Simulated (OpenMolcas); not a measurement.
**H3NO (SMILES NO), step by step**

Aim: a series of 10 runs (HF/def2-TZVP, CASSCF(14,11)/def2-TZVP, CASPT2(14,11)/def2-TZVP) of H3NO. The setting varied is the frozen core orbitals. 

The results are computed with OpenMolcas 26.06.

### Step 1. The structure to begin with

H3NO has 5 atoms, charge 0, and is taken as a singlet. SMILES: `NO`. The coordinates come from a GFN2-xTB relaxation. This is one conformer, not always the lowest.

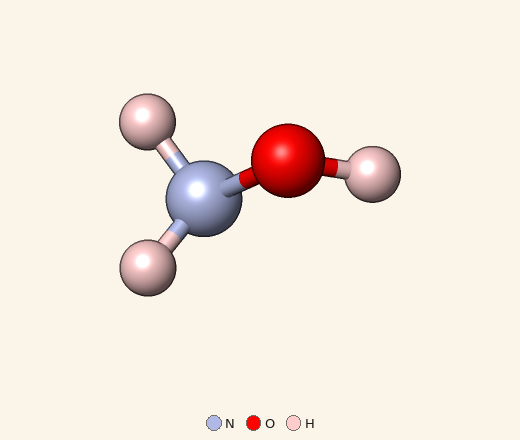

The structure, seen from a chosen angle (nitrogen light blue, oxygen red, hydrogen pink).

### Step 2. A single-point energy at HF/def2-TZVP (RICD fitting) (run 1)

Contents of step1.inp:

```
&GATEWAY
  Coord
  5
  bohr
  N     -0.33809090    -0.69247124    -0.59133310
  O      0.70246789     1.27414784     0.94818898
  H     -0.30570100    -2.27927427     0.50126875
  H     -2.18582731    -0.21601459    -0.85910729
  H      2.12715131     1.91359337     0.00100155
  Basis
  def2-TZVP
  Group
  NoSym
  RICD

&SEWARD

&SCF
  PrOrbitals
  1 1
```

Command:

```console
$ export MOLCAS_MEM=1860
$ pymolcas step1.inp > step1.log
```

The log of the run:

```text
--- Start Module: gateway ---
[...]
--- Stop Module: gateway /rc=_RC_ALL_IS_WELL_ ---
--- Start Module: seward ---
[...]
      Basis functions           80
--- Stop Module: seward /rc=_RC_ALL_IS_WELL_ ---
--- Start Module: scf ---
[...]
       Convergence after  11 Iterations
[...]
::    Total SCF energy                               -131.0447175936
[...]
      Total spin, S                                     0.0000000000
[...]
      Total electronic charge=   18.000000
      Total            charge=   -0.000000
[...]
      Dipole Moment (debye):
      Origin of the operator (angstrom)=    0.0983    0.1618    0.1046
                   X= -2.7850E-01               Y= -5.2273E-01               Z= -3.5831E-01           Total=  6.9224E-01
      Quadrupole Moment (debye*angstrom):
[...]
--- Stop Module: scf /rc=_RC_ALL_IS_WELL_ ---
[...]
```

It took 2.1 s on 1 thread of Arm Neoverse V2, shared host; peak memory 0.081 GiB.

### Step 3. The excited states at CASSCF(14,11)/def2-TZVP (RICD fitting, 3 states averaged) (run 2)

Contents of step2.input:

```
&GATEWAY
 Coord
 5
 bohr
 N     -0.33809090    -0.69247124    -0.59133310
 O      0.70246789     1.27414784     0.94818898
 H     -0.30570100    -2.27927427     0.50126875
 H     -2.18582731    -0.21601459    -0.85910729
 H      2.12715131     1.91359337     0.00100155
 Basis=def2-TZVP
 Group=NoSym
 RICD

&SEWARD

&RASSCF
 FileOrb=$CurrDir/step1.ScfOrb
 Spin=1
 Nactel=14 0 0
 Inactive=2
 Ras2=11
 CIRoot=3 3 1
 OrbListing=Nothing
 OrbAppear=Compact
```

Command:

```console
$ export MOLCAS_MEM=1860
$ pymolcas step2.input > step2.log
```

The log of the run:

```text
--- Start Module: gateway ---
[...]
--- Stop Module: gateway /rc=_RC_ALL_IS_WELL_ ---
--- Start Module: seward ---
[...]
      Basis functions           80
--- Stop Module: seward /rc=_RC_ALL_IS_WELL_ ---
--- Start Module: rasscf ---
[...]
      Number of active orbitals                 11
[...]
      Spin quantum number                      0.0
[...]
      Active orbitals                           11
[...]
      Number of CSFs                         32670
[...]
      Number of root(s) required                 3
[...]
 ###    WARNING: Large orbital rotation.                                     ###
 ###############################################################################
      Molecular orbital  12 of symmetry 1 MO space 2  weight is    0.342806
[...]
 ###    WARNING: Large orbital rotation.                                     ###
 ###############################################################################
      Molecular orbital  21 of symmetry 1 MO space 3  weight is    0.435237
[...]
      Convergence after 39 iterations
[...]
      printout of CI-coefficients larger than  0.05 for root  1
      energy=    -131.104468
      conf/sym  11111111111     Coeff  Weight
             1  22222220000  -0.97322 0.94716
           181  2222u22000d  -0.06037 0.00364
           546  22u222200d0   0.06820 0.00465
          1209  22220220u0d   0.05040 0.00254
          1281  22220220002   0.09354 0.00875
          2761  22022220020   0.07242 0.00524
[...]
      Natural orbitals and occupation numbers for root  1
      sym 1:   1.998956   1.992975   1.980419   1.996621   1.958925   1.998718   1.993476   0.007485   0.006874   0.021204
               0.044347
      Natural orbitals and occupation numbers for root  2
      sym 1:   1.997362   1.995000   1.978338   1.983765   1.949424   1.998476   1.057624   0.949211   0.012566   0.023748
               0.054486
      Natural orbitals and occupation numbers for root  3
      sym 1:   1.997018   1.993464   1.978309   1.980820   1.945817   1.998444   1.027610   0.014571   0.985962   0.023987
               0.053999
[...]
::    RASSCF root number  1 Total energy:   -131.10446765
::    RASSCF root number  2 Total energy:   -130.86257496
::    RASSCF root number  3 Total energy:   -130.84113164
[...]
      Total electronic charge=   18.000000
      Total            charge=   -0.000000
[...]
      Dipole Moment (debye):
      Origin of the operator (angstrom)=    0.0983    0.1618    0.1046
                   X= -3.1768E+00               Y= -2.9121E+00               Z= -5.9651E-01           Total=  4.3507E+00
      Quadrupole Moment (debye*angstrom):
[...]
--- Stop Module: rasscf /rc=_RC_ALL_IS_WELL_ ---
[...]
```

Run time: 1.8 min. Hardware: 1 thread of Arm Neoverse V2, shared host; peak memory 0.083 GiB.

The roots found:

| excited state | energy (eV) |
| --- | --- |
| 1 | 6.582 |
| 2 | 7.166 |

Runs 3 to 8 aren't shown in full; the table further down has their settings and results.

### Step 4. The excited states at CASPT2(14,11)/def2-TZVP (RICD fitting, ipea shift 0.25 Eh, pt2 variant MS, 3 states averaged) (run 9)

Contents of step9.input:

```
* H3NO CASPT2

&GATEWAY
  Coord
  5
  bohr
  N     -0.33809090    -0.69247124    -0.59133310
  O      0.70246789     1.27414784     0.94818898
  H     -0.30570100    -2.27927427     0.50126875
  H     -2.18582731    -0.21601459    -0.85910729
  H      2.12715131     1.91359337     0.00100155
  Basis=def2-TZVP
  Group=NoSym
  RICD

&SEWARD

&RASSCF
  FileOrb=$CurrDir/step2.RasOrb
  Spin=1
  Nactel=14 0 0
  Inactive=2
  Ras2=11
  CIRoot=3 3 1
  OrbListing=Nothing
  OrbAppear=Compact

&CASPT2
  Multistate=all
  Imaginary=0.2
  Frozen=3

&RASSI
  NrOfJobIphs=1 all
  IphNames
  JOBMIX
  EJob
```

Command:

```console
$ export MOLCAS_MEM=1860
$ pymolcas step9.input > step9.log
```

The log of the run:

```text
--- Start Module: gateway ---

                                              &GATEWAY

                       available to each process: 1.9 GB of memory, 1 thread

++    Symmetry information:
      ---------------------

                    Character Table for C1

                             E
                    a        1  x, y, xy, Rz, z, xz, Ry, yz, Rx, I
--

++    Basis set information:
      ----------------------

      Basis set label: N.DEF2-TZVP.........

      Electronic valence basis set:
      ------------------
      Associated Effective Charge   7.000000 au
      Associated Actual Charge      7.000000 au
      Nuclear Model: Point charge

      Shell  nPrim  nBasis  Cartesian Spherical Contaminant
         s      11       5        X
         p       6       3        X
         d       2       2                 X
         f       1       1                 X

      Basis set label: O.DEF2-TZVP.........

[... 201 lines left out ...]
                                         RASSCF iterations: Energy and convergence statistics
[... 20 lines left out ...]
      printout of CI-coefficients larger than  0.05 for root  1
[... 9 lines left out ...]
      printout of CI-coefficients larger than  0.05 for root  2
[... 10 lines left out ...]
      printout of CI-coefficients larger than  0.05 for root  3
[... 10 lines left out ...]
      Natural orbitals and occupation numbers for root  1
[... 12 lines left out ...]
      *                                                    Final results                                                     *
[... 16 lines left out ...]
      Final state energy(ies):
[... 4 lines left out ...]
::    RASSCF root number  3 Total energy:   -130.84113073
[... 41 lines left out ...]
      Von Neumann Entropy (Root   2) =  1.32970
[... 69 lines left out ...]
      Dipole Moment (debye):
[... 11 lines left out ...]
      Average orbitals are written to the RASORB file
      Natural orbitals for root   1 are written to the RASORB.1 file
      Natural orbitals for root   2 are written to the RASORB.2 file
      Natural orbitals for root   3 are written to the RASORB.3 file
      Spin density orbitals for root   1 are written to the SPDORB.1 file
      Spin density orbitals for root   2 are written to the SPDORB.2 file
      Spin density orbitals for root   3 are written to the SPDORB.3 file

--- Stop Module: rasscf /rc=_RC_ALL_IS_WELL_ ---
           step9.SpdOrb.1 step9.SpdOrb.2 step9.SpdOrb.3 xmldump
--- Module rasscf spent 21 seconds ---

--- Start Module: caspt2 ---

                                              &CASPT2

                       available to each process: 1.9 GB of memory, 1 thread

 ###############################################################################
 ###    WARNING: User changed nr of frozen orbitals.                         ###
 ###############################################################################
 ###    ERROR: Too many frozen orbitals!                                     ###
 ###############################################################################
--- Stop Module: caspt2 /rc=_RC_INPUT_ERROR_ ---

.####################.
.# User input error #.
.####################.

    Timing: Wall=22.73 User=21.60 System=1.13
```

Run time: 23 s. Hardware: 1 thread of Arm Neoverse V2, shared host; peak memory 0.083 GiB.

The job stopped with an error part of the way.

### Step 5. The distorted shape: the energy at CASPT2(14,11)/def2-TZVP (RICD fitting, ipea shift 0.25 Eh, pt2 variant SS) (run 10)

Contents of step10.inp:

```
&GATEWAY
Coord
5
angstrom
N        0.065562      -0.429479      -0.277491
O        0.616202       0.611211       0.537189
H        0.082702      -1.269179       0.300689
H       -1.156690      -0.114310      -0.454620
H        1.370112       0.949591       0.035959
Basis
def2-TZVP
Group
NoSym
RICD
&SEWARD
&RASSCF
FileOrb
$CurrDir/step2.RasOrb
Spin
1
Nactel
14 0 0
Inactive
2
Ras2
11
OrbListing
Nothing
OrbAppear
Compact
&CASPT2
Imaginary
0.2
Frozen
3
&RASSI
NrOfJobIphs
1 all
IphNames
JOBMIX
EJob
```

Command:

```console
$ export MOLCAS_MEM=1860
$ pymolcas step10.inp > step10.log
```

The log of the run:

```text
--- Start Module: gateway ---

                                              &GATEWAY

                       available to each process: 1.9 GB of memory, 1 thread

++    Symmetry information:
      ---------------------

                    Character Table for C1

                             E
                    a        1  x, y, xy, Rz, z, xz, Ry, yz, Rx, I
--

++    Basis set information:
      ----------------------

      Basis set label: N.DEF2-TZVP.........

      Electronic valence basis set:
      ------------------
      Associated Effective Charge   7.000000 au
      Associated Actual Charge      7.000000 au
      Nuclear Model: Point charge

      Shell  nPrim  nBasis  Cartesian Spherical Contaminant
         s      11       5        X
         p       6       3        X
         d       2       2                 X
         f       1       1                 X

      Basis set label: O.DEF2-TZVP.........

[... 132 lines left out ...]
      Nuclear repulsion energy =   38.33519233
[... 78 lines left out ...]
      Convergence after 15 iterations
[... 10 lines left out ...]
      printout of CI-coefficients larger than  0.05 for root  1
[... 1 line left out ...]
      conf/sym  11111111111     Coeff  Weight
[... 13 lines left out ...]
      *                                                    Final results                                                     *
[... 6 lines left out ...]
      RASSCF energy for state  1                   -131.13680220
[... 12 lines left out ...]
::    RASSCF root number  1 Total energy:   -131.13680220
[... 29 lines left out ...]
      Dipole Moment (debye):
[... 11 lines left out ...]
      Average orbitals are written to the RASORB file
      Natural orbitals for root   1 are written to the RASORB.1 file
      Spin density orbitals for root   1 are written to the SPDORB.1 file

--- Stop Module: rasscf /rc=_RC_ALL_IS_WELL_ ---
--- Module rasscf spent 13 seconds ---

--- Start Module: caspt2 ---

                                              &CASPT2

                       available to each process: 1.9 GB of memory, 1 thread

 ###############################################################################
 ###    WARNING: User changed nr of frozen orbitals.                         ###
 ###############################################################################
 ###    ERROR: Too many frozen orbitals!                                     ###
 ###############################################################################
--- Stop Module: caspt2 /rc=_RC_INPUT_ERROR_ ---

.####################.
.# User input error #.
.####################.

    Timing: Wall=14.73 User=13.99 System=0.72
```

Run time: 15 s. Hardware: 1 thread of Arm Neoverse V2, shared host; peak memory 0.083 GiB.

The program broke off before the end.

### Step 6. All runs side by side

| run | level | frozen core orbitals | task | partner | energy (Eh) | dipole moment (D) of the reference | wall time |
| --- | --- | --- | --- | --- | --- | --- | --- |
| 1 | HF/def2-TZVP (RICD fitting) | – | energy | base | -131.044718 | 0.69 | 2.1 s |
| 2 | CASSCF(14,11)/def2-TZVP (RICD fitting, 3 states averaged) | – | excited | base | -131.104468 | 0.38 | 1.8 min |
| 3 | CASPT2(14,11)/def2-TZVP (RICD fitting, ipea shift 0.25 Eh, pt2 variant MS, 3 states averaged) | 0 | excited | base | -131.533283 | 0.38 | 1.7 min |
| 4 | CASPT2(14,11)/def2-TZVP (RICD fitting, ipea shift 0.25 Eh, pt2 variant SS) | 0 | energy | N1–H4 1.27 Å | -131.507123 | 0.43 | 32 s |
| 5 | CASPT2(14,11)/def2-TZVP (RICD fitting, ipea shift 0.25 Eh, pt2 variant MS, 3 states averaged) | 1 | excited | base | -131.514478 | 0.38 | 1.7 min |
| 6 | CASPT2(14,11)/def2-TZVP (RICD fitting, ipea shift 0.25 Eh, pt2 variant SS) | 1 | energy | N1–H4 1.27 Å | -131.487862 | 0.43 | 33 s |
| 7 | CASPT2(14,11)/def2-TZVP (RICD fitting, ipea shift 0.25 Eh, pt2 variant MS, 3 states averaged) | 2 | excited | base | -131.496138 | 0.38 | 83 s |
| 8 | CASPT2(14,11)/def2-TZVP (RICD fitting, ipea shift 0.25 Eh, pt2 variant SS) | 2 | energy | N1–H4 1.27 Å | -131.469322 | 0.43 | 26 s |
| 9 | CASPT2(14,11)/def2-TZVP (RICD fitting, ipea shift 0.25 Eh, pt2 variant MS, 3 states averaged) | 3 | excited | base | refused | – | 23 s |
| 10 | CASPT2(14,11)/def2-TZVP (RICD fitting, ipea shift 0.25 Eh, pt2 variant SS) | 3 | energy | N1–H4 1.27 Å | refused | – | 15 s |

### Step 7. Outcome

| quantity | value |
| --- | --- |
| distorted shape, run 8: total energy | -131.46932 Eh |
| distorted shape, run 8: dipole moment (CASSCF density) | 0.43 D |

All runs together took 8.7 min, the longest 1.8 min. 2 of the 10 runs did not end normally.
